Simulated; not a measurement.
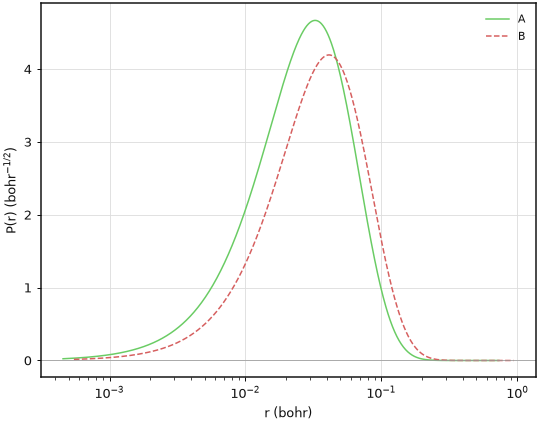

Two nuclei with the same 31 electrons, [Ar] 3d10 4s2 4p1, were computed: Ds⁷⁹⁺; U⁶¹⁺. All numbers are computed, not measured: scalar-relativistic Kohn-Sham, SCAN, spin-unpolarised, spherical densities, finite nucleus (the in-house radial solver).

The plot shows P(r) = r R(r) of the 2p orbital in both runs (large components where relativistic).

### Assign A and B.

A is Ds⁷⁹⁺ (⟨r⟩ = 0.0424 bohr, eigenvalue −33.85 keV); B is U⁶¹⁺ (⟨r⟩ = 0.0533 bohr, eigenvalue −21.75 keV). The larger nuclear charge pulls the orbital in.

Time and hardware: two timed runs behind this needed 0.1 s of wall time each, on one thread (processor not recorded).
